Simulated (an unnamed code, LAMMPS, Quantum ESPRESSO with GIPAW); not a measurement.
# Melt-quench, DFT and GIPAW on a model amorphous germanium-doped silica, part 2 of 3

LAMMPS, the unnamed code and Quantum ESPRESSO with GIPAW; PBE.

So far: A classical quench; Relaxing the model.

## 3. Field gradients

Quadrupolar couplings follow from the ground-state density, with its shape near the nuclei restored by PAW, so they come from a single point.

This step: DFT, PBE, plane waves, PAW, scalar-relativistic, field gradients; PAW set soft_1, on the relaxed atoms.

Contents of input.yaml:

```yaml
crystal:
  lattice:
    - [8.59422357, -0.0860917, -0.12364807]
    - [-0.0860917, 8.51288412, 0.37808571]
    - [-0.12364807, 0.37808571, 7.95531675]
  atoms:
    - { symbol: Ge, position: [0.71173412, 0.60073891, 0.10066803] }
    - { symbol: Ge, position: [0.66710356, 0.24572804, 0.61272158] }
[... 34 atom lines left out ...]
    - { symbol: O, position: [0.53961943, 0.19355774, 0.38921132] }
    - { symbol: O, position: [0.06014219, 0.9703945, 0.69713443] }
    - { symbol: O, position: [0.71512829, 0.17452965, 0.11758263] }
    - { symbol: O, position: [0.90568748, 0.70295219, 0.66534002] }
    - { symbol: O, position: [0.42463622, 0.24566664, 0.05857938] }
    - { symbol: O, position: [0.21496182, 0.44588292, 0.30446557] }
  symmetry: { detect: false }
kpoints:
  mp_grid: { grid: [2, 2, 2] }
scf:
  occupations: { method: fixed }
hamiltonian:
  xc: pbe
  pseudopotentials: { kind: paw, frozen_core: stored, paw: { folder: soft_1 } }
output:
  forces: true
  stress: true
  efg: { quadrupole_moments_barn: { Ge: -0.196, O: -0.02558 } }
  write_density: true
  write_potential: true
  elf: true
  volumetric_format: npy
```

On the command line:

```bash
$ dft run input.yaml --threads 5 --pin off --max-ram 12800MiB --backend cpu --events-out ev --progress --plain --runs-dir out
```

Output:

```text
[... set-up, SCF cycles and energies left out ...]
--- PAW observables at the nuclei: V_zz in 10²¹ V/m², potentials from the cell's mean, atoms counted from 1 ---
  atom   1  Ge V_zz =    -5.205018   η = 0.5799   by run symmetry: not_imposed   C_q = +24.6679 MHz
            electrostatic potential = -4315.980334 V   contact ρ = none
  atom   2  Ge V_zz =   +19.577021   η = 0.6633   by run symmetry: not_imposed   C_q = -92.7806 MHz
            electrostatic potential = -4315.836925 V   contact ρ = none
  atom   3  Ge V_zz =    +3.894312   η = 0.7798   by run symmetry: not_imposed   C_q = -18.4562 MHz
            electrostatic potential = -4315.773863 V   contact ρ = none
  atom   4  Si V_zz =    +2.492802   η = 0.7569   by run symmetry: not_imposed
            electrostatic potential = -1353.607097 V   contact ρ = none
  atom   5  Si V_zz =    -1.832482   η = 0.6070   by run symmetry: not_imposed
            electrostatic potential = -1354.098744 V   contact ρ = none
  atom   6  Si V_zz =    -1.532268   η = 0.6717   by run symmetry: not_imposed
            electrostatic potential = -1353.934142 V   contact ρ = none
  atom   7  Si V_zz =    -2.683186   η = 0.4787   by run symmetry: not_imposed
            electrostatic potential = -1354.168675 V   contact ρ = none
  atom   8  Si V_zz =    +1.396599   η = 0.8092   by run symmetry: not_imposed
            electrostatic potential = -1354.298100 V   contact ρ = none
  atom   9  Si V_zz =    +3.055458   η = 0.3808   by run symmetry: not_imposed
            electrostatic potential = -1353.667310 V   contact ρ = none
  atom  10  Si V_zz =    -1.489213   η = 0.0665   by run symmetry: not_imposed
            electrostatic potential = -1354.182183 V   contact ρ = none
  atom  11  Si V_zz =    -1.355320   η = 0.8444   by run symmetry: not_imposed
            electrostatic potential = -1354.275278 V   contact ρ = none
  atom  12  Si V_zz =    +3.095817   η = 0.5631   by run symmetry: not_imposed
            electrostatic potential = -1353.739333 V   contact ρ = none
  atom  13  Si V_zz =    +0.969589   η = 0.7476   by run symmetry: not_imposed
            electrostatic potential = -1353.981577 V   contact ρ = none
  atom  14  Si V_zz =    +2.353469   η = 0.8000   by run symmetry: not_imposed
            electrostatic potential = -1354.203568 V   contact ρ = none
  atom  15  O  V_zz =   +11.231509   η = 0.4237   by run symmetry: not_imposed   C_q = -6.9469 MHz
            electrostatic potential = -619.229658 V   contact ρ = none
  atom  16  O  V_zz =   +14.450884   η = 0.6221   by run symmetry: not_imposed   C_q = -8.9382 MHz
            electrostatic potential = -618.448513 V   contact ρ = none
  atom  17  O  V_zz =   +10.770894   η = 0.0556   by run symmetry: not_imposed   C_q = -6.6620 MHz
            electrostatic potential = -618.805668 V   contact ρ = none
  atom  18  O  V_zz =   +10.203495   η = 0.1923   by run symmetry: not_imposed   C_q = -6.3111 MHz
            electrostatic potential = -618.972389 V   contact ρ = none
  atom  19  O  V_zz =    +9.223850   η = 0.2846   by run symmetry: not_imposed   C_q = -5.7052 MHz
            electrostatic potential = -618.904189 V   contact ρ = none
  atom  20  O  V_zz =   +10.820506   η = 0.0739   by run symmetry: not_imposed   C_q = -6.6927 MHz
            electrostatic potential = -618.791977 V   contact ρ = none
  atom  21  O  V_zz =   +11.108939   η = 0.4764   by run symmetry: not_imposed   C_q = -6.8711 MHz
            electrostatic potential = -619.258376 V   contact ρ = none
  atom  22  O  V_zz =   +10.598296   η = 0.1389   by run symmetry: not_imposed   C_q = -6.5553 MHz
            electrostatic potential = -618.538409 V   contact ρ = none
  atom  23  O  V_zz =   +11.435306   η = 0.0903   by run symmetry: not_imposed   C_q = -7.0730 MHz
            electrostatic potential = -618.737746 V   contact ρ = none
  atom  24  O  V_zz =   +10.579124   η = 0.1941   by run symmetry: not_imposed   C_q = -6.5434 MHz
            electrostatic potential = -618.647513 V   contact ρ = none
  atom  25  O  V_zz =    +9.695082   η = 0.3636   by run symmetry: not_imposed   C_q = -5.9966 MHz
[...]
atom  26  O  V_zz =   +13.853538   η = 0.0208   by run symmetry: not_imposed   C_q = -8.5687 MHz
[...]
atom  27  O  V_zz =   +10.037294   η = 0.6706   by run symmetry: not_imposed   C_q = -6.2083 MHz
[...]
atom  28  O  V_zz =    +8.315756   η = 0.6600   by run symmetry: not_imposed   C_q = -5.1435 MHz
[...]
atom  29  O  V_zz =   +13.785613   η = 0.1611   by run symmetry: not_imposed   C_q = -8.5267 MHz
[...]
atom  30  O  V_zz =   +15.127333   η = 0.3839   by run symmetry: not_imposed   C_q = -9.3566 MHz
[...]
atom  31  O  V_zz =    +9.906318   η = 0.1910   by run symmetry: not_imposed   C_q = -6.1273 MHz
[...]
atom  32  O  V_zz =   +11.150074   η = 0.5716   by run symmetry: not_imposed   C_q = -6.8966 MHz
[...]
atom  33  O  V_zz =    +9.038742   η = 0.4996   by run symmetry: not_imposed   C_q = -5.5907 MHz
[...]
atom  34  O  V_zz =   +10.804884   η = 0.0812   by run symmetry: not_imposed   C_q = -6.6831 MHz
[...]
atom  35  O  V_zz =   +11.343599   η = 0.4131   by run symmetry: not_imposed   C_q = -7.0163 MHz
            electrostatic potential = -618.398833 V   contact ρ = none
  atom  36  O  V_zz =   +11.800010   η = 0.8358   by run symmetry: not_imposed   C_q = -7.2986 MHz
            electrostatic potential = -618.525382 V   contact ρ = none
  atom  37  O  V_zz =   -11.443882   η = 0.1450   by run symmetry: not_imposed   C_q = +7.0783 MHz
            electrostatic potential = -617.292183 V   contact ρ = none
  atom  38  O  V_zz =   +10.964832   η = 0.3780   by run symmetry: not_imposed   C_q = -6.7820 MHz
            electrostatic potential = -619.340868 V   contact ρ = none
  atom  39  O  V_zz =   +10.205770   η = 0.1778   by run symmetry: not_imposed   C_q = -6.3125 MHz
            electrostatic potential = -618.710811 V   contact ρ = none
  atom  40  O  V_zz =   +13.936924   η = 0.1827   by run symmetry: not_imposed   C_q = -8.6203 MHz
            electrostatic potential = -618.653322 V   contact ρ = none
  atom  41  O  V_zz =   +10.579926   η = 0.0822   by run symmetry: not_imposed   C_q = -6.5439 MHz
            electrostatic potential = -618.619473 V   contact ρ = none
  atom  42  O  V_zz =   +11.018076   η = 0.1697   by run symmetry: not_imposed   C_q = -6.8149 MHz
            electrostatic potential = -618.719382 V   contact ρ = none
--- Band table (eV; the first three rows and the last of 8) ---
[...]
```

The job ended after 43 s (5 threads of Intel Xeon at 2.30GHz, shared host; peak memory 2.6 GiB; 71 s of CPU time).

The largest coupling is 92.8 MHz, on Ge2 (Ge[4]).

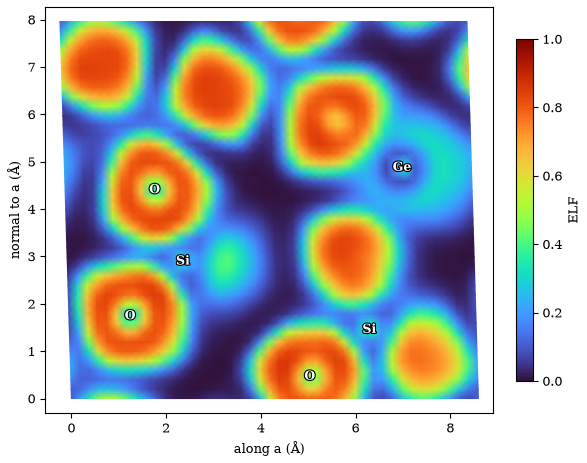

ELF in the ac plane at fractional y = 0.266, with atoms of Ge and Si and O within 0.2 Å of it. It is the smooth field of the valence electrons, not physical close to the nuclei. The map starts off the cell's origin, so that atoms lie inside it.

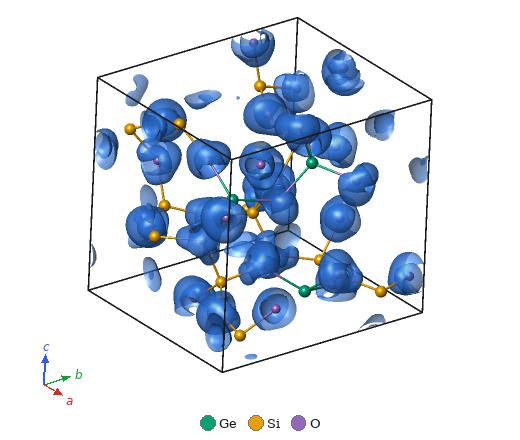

Surface of ELF = 0.8. Bonds to atoms that aren't drawn are left out.

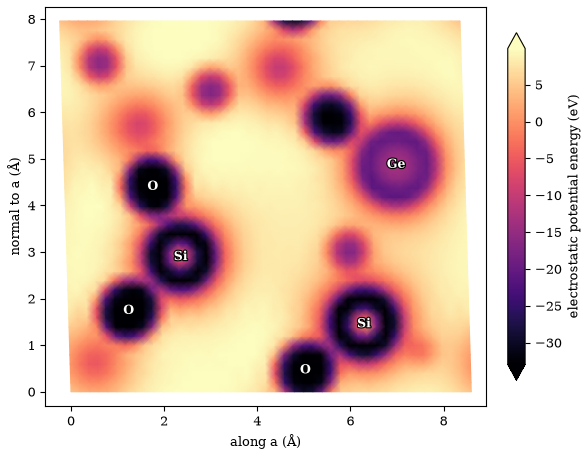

Electrostatic potential energy in the ac plane at fractional y = 0.266, with atoms of Ge and Si and O within 0.2 Å of it. With pseudopotentials it is smooth inside the atoms' cores, unlike the true potential. The map starts off the cell's origin, so that atoms lie inside it.

## 4. The SCF step for GIPAW

The magnetic response is built on the occupied wave functions of its own program, converged tightly since errors pass straight into the currents. One k-point at (¼, ¼, ¼) stands for the zone, which converges faster than Γ at the same cost.

A patched development version of Quantum ESPRESSO. The PAW files were made with ld1.x from the pslibrary 1.0.0 recipes, with GIPAW reconstruction switched on.

Contents of scf.in:

```
&control
  calculation = 'scf'
  prefix = 'x'
  outdir = './tmp/'
  pseudo_dir = './'
/
&system
  ibrav = 0
  nat = 42
  ntyp = 3
  ecutwfc = 50
  ecutrho = 330
  nbnd = 136
  nosym = .true.
/
&electrons
  conv_thr = 1.0d-09
  mixing_beta = 0.7
  electron_maxstep = 100
/
ATOMIC_SPECIES
  Ge 72.630 Ge.pbe-dn-kjpaw_psl.1.0.0-gipaw.UPF
  Si 28.085 Si.pbe-n-kjpaw_psl.1.0.0-gipaw.UPF
  O 15.999 O.pbe-n-kjpaw_psl.1.0.0-gipaw.UPF
CELL_PARAMETERS angstrom
  8.59422357 -0.08609170 -0.12364807
  -0.08609170 8.51288412 0.37808571
  -0.12364807 0.37808571 7.95531675
ATOMIC_POSITIONS crystal
  Ge 0.71173412 0.60073891 0.10066803
  Ge 0.66710356 0.24572804 0.61272158
  Ge 0.73201518 0.59538187 0.71326494
  Si 0.02902055 0.15629817 0.72415936
  Si 0.12174514 0.28270216 0.36472724
  Si 0.39116512 0.74581545 0.62023041
  Si 0.38068101 0.15951413 0.88254914
  Si -0.00456202 0.78924449 0.15536745
  Si 0.57449566 0.27100907 0.18353821
  Si 0.90094191 0.15100154 0.09223032
  Si 0.27375147 0.62705370 0.29287514
  Si 0.40084078 0.04607995 0.39379710
  Si 0.05684547 0.78542551 0.76000182
  Si 0.46014363 0.84579916 0.08091564
  O 0.93356861 0.19614731 0.89491925
  O 0.71219381 0.44896569 0.57013456
  O 0.03960439 0.75546448 0.96444697
  O 0.98775278 0.26583517 0.21890838
  O 0.39019673 0.64847767 0.45376036
  O 0.94007609 0.96895147 0.15605377
  O 0.05741592 0.28322510 0.55347962
  O 0.45540028 0.94182161 0.24833031
  O 0.22572658 0.71133689 0.71526033
  O 0.23760988 0.13237845 0.35920319
  O 0.40897825 0.93751635 0.56970903
  O 0.50557619 0.22971173 0.74115076
  O 0.87148633 0.65183328 0.22605556
  O 0.13835912 0.75935434 0.29349429
  O 0.55184588 0.69402553 0.72440052
  O 0.81473825 0.11640032 0.62202176
  O 0.39963473 0.96698088 0.92525711
  O 0.63575501 0.79058864 0.04798552
  O 0.36188507 0.67949539 0.11541110
  O 0.20809683 0.19839870 0.81786176
  O 0.60427729 0.45375912 0.21831540
  O 0.75812398 0.50581109 0.92146370
  O 0.53961943 0.19355774 0.38921132
  O 0.06014219 0.97039450 0.69713443
  O 0.71512829 0.17452965 0.11758263
  O 0.90568748 0.70295219 0.66534002
  O 0.42463622 0.24566664 0.05857938
  O 0.21496182 0.44588292 0.30446557
K_POINTS crystal
  1
  0.25 0.25 0.25 1
```

On the command line:

```bash
$ mpirun -np 5 pw.x -in scf.in > scf.out
```

Output:

```text
bravais-lattice index     =            0
     lattice parameter (alat)  =      16.2432  a.u.
     unit-cell volume          =    3918.1797 (a.u.)^3
     number of atoms/cell      =           42
     number of atomic types    =            3
     number of electrons       =       254.00
     number of Kohn-Sham states=          136
     kinetic-energy cutoff     =      50.0000  Ry
     charge density cutoff     =     330.0000  Ry
     scf convergence threshold =      1.0E-09
     mixing beta               =       0.7000
     number of iterations used =            8  plain     mixing
     Exchange-correlation= SLA-PW-PBX-PBC
                           (   1   4   3   4   0   0   0)
[...]
Ge               14.00    72.63000     Ge( 1.00)
     Si                4.00    28.08500     Si( 1.00)
     O                 6.00    15.99900     O ( 1.00)

     No symmetry found
[...]
number of k points=     1
[...]
Dense  grid:   396639 G-vectors     FFT dimensions: (  96,  96,  90)

     Smooth grid:   187061 G-vectors     FFT dimensions: (  75,  75,  72)

     Check: negative core charge=   -0.000003

     Initial potential from superposition of free atoms

     starting charge     253.9915, renormalised to     254.0000
     Starting wfcs are  183 randomized atomic wfcs

     Self-consistent Calculation

     iteration #  1     ecut=    50.00 Ry     beta= 0.70
     Davidson diagonalization with overlap
     ethr =  1.00E-02,  avg # of iterations =  2.0

     total energy              =   -2621.44493954 Ry
     estimated scf accuracy    <      13.58284128 Ry

     iteration #  2     ecut=    50.00 Ry     beta= 0.70
     Davidson diagonalization with overlap
     ethr =  5.35E-03,  avg # of iterations =  7.0

     total energy              =   -2629.21787125 Ry
     estimated scf accuracy    <       7.28095400 Ry

     iteration #  3     ecut=    50.00 Ry     beta= 0.70
     Davidson diagonalization with overlap
     ethr =  2.87E-03,  avg # of iterations =  2.0

     total energy              =   -2629.80700791 Ry
     estimated scf accuracy    <       1.49504800 Ry

     iteration #  4     ecut=    50.00 Ry     beta= 0.70
     Davidson diagonalization with overlap
     ethr =  5.89E-04,  avg # of iterations =  6.0

     total energy              =   -2630.36658172 Ry
     estimated scf accuracy    <       0.22567710 Ry

     iteration #  5     ecut=    50.00 Ry     beta= 0.70
     Davidson diagonalization with overlap
     ethr =  8.88E-05,  avg # of iterations = 14.0

     total energy              =   -2630.62755041 Ry
     estimated scf accuracy    <       0.05880891 Ry

     iteration #  6     ecut=    50.00 Ry     beta= 0.70
     Davidson diagonalization with overlap
     c_bands:  1 eigenvalues not converged
     ethr =  2.32E-05,  avg # of iterations = 20.0

     total energy              =   -2630.62994520 Ry
     estimated scf accuracy    <       0.02796251 Ry

[...]
total energy              =   -2630.63966187 Ry
[...]
iteration # 22     ecut=    50.00 Ry     beta= 0.70
     Davidson diagonalization with overlap
     ethr =  5.56E-13,  avg # of iterations =  7.0

     total energy              =   -2630.63966187 Ry
     estimated scf accuracy    <          3.2E-09 Ry

     iteration # 23     ecut=    50.00 Ry     beta= 0.70
     Davidson diagonalization with overlap
     ethr =  5.56E-13,  avg # of iterations =  2.0

     total energy              =   -2630.63966187 Ry
     estimated scf accuracy    <          1.9E-09 Ry

     iteration # 24     ecut=    50.00 Ry     beta= 0.70
     Davidson diagonalization with overlap
     ethr =  5.56E-13,  avg # of iterations =  6.0

     The highest empty levels of an scf can be off by 1 eV or more

     End of self-consistent calculation
     [one-electron energies left out]

     highest occupied, lowest unoccupied level (ev):     2.9075    6.4499

!    total energy              =   -2630.63966187 Ry
     total all-electron energy =    -23192.527014 Ry
     estimated scf accuracy    <          1.6E-10 Ry

     The total energy is the sum of the following terms:
     one-electron contribution =   -1179.99887026 Ry
     hartree contribution      =     733.95397667 Ry
     xc contribution           =    -398.86668216 Ry
     ewald contribution        =    -776.04980345 Ry
     one-center paw contrib.   =   -1009.67828268 Ry

     convergence has been achieved in  24 iterations
[...]
JOB DONE.
```

Hardware: 5 MPI ranks.

[end of part 2 of 3]

[Banner, clock, file and message-heading lines were taken out of the pw.x and gipaw.x logs.]

[Logs are printed without paths, hosts, clocks, repeated set-up lines and the standing remarks that a program may print on its own settings, such as how far it seeks lower states.]

[Hosts, paths, dates, database ids (printed as entryN), source tags and the programs' standing remarks are cut or masked in the printed files.]

[Where a shifted k mesh is named, it is that of the shielding runs; field gradients and relaxations by the unnamed code can have run on the unshifted mesh.]

[This study's Quantum ESPRESSO runs used a patched development version (8.0dev).]
